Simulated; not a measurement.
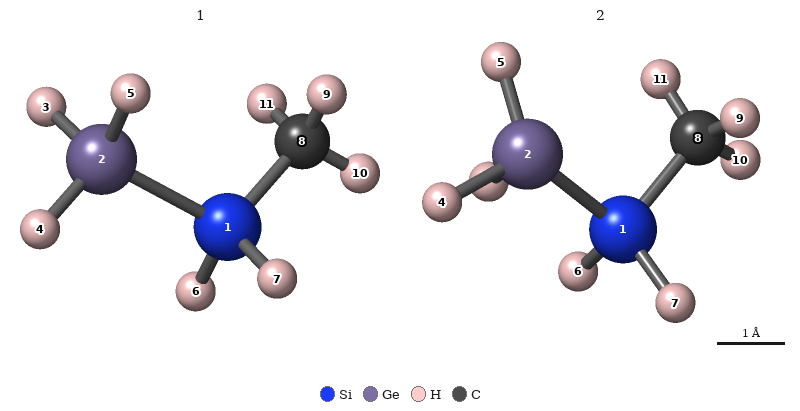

Two geometries of CH8GeSi (started from a transition state, displaced along its imaginary mode), drawn at one scale. One is the start of a relaxation, the other its converged end. Style: ball-and-stick. Shown at a tilt.

The calculation used RKS PBE0-D4/def2-TZVP. (force threshold 0.005 eV/Å; at most 200 steps)

Which of the two is the end point?

Answer. Structure 1 is the relaxed one. The energy falls by 152.3 kJ/mol in 19 accepted moves (21 points after the start). The largest force component goes from 3 to 0.0023 eV/Å. The line search rejected the trial steps at points 7, 13 of the run, counted from 0. H3 moves most after the best rigid fit: 1.30 Å. Largest moves by element: H 1.30 Å, Ge 0.52 Å, C 0.21 Å, Si 0.08 Å. Some distances before and after: Ge2–H4 1.666 → 1.539 Å, Ge2–H3 1.647 → 1.540 Å, Si1–Ge2 2.284 → 2.380 Å, Ge2–H5 1.472 → 1.540 Å. Bond angles that change, for instance: Si1–Ge2–H3 63.7° → 110.9°, H3–Ge2–H5 87.2° → 107.6°, H3–Ge2–H4 92.5° → 107.9°. Cost: 50 s on 4 threads of Arm Neoverse V2, on a shared host.
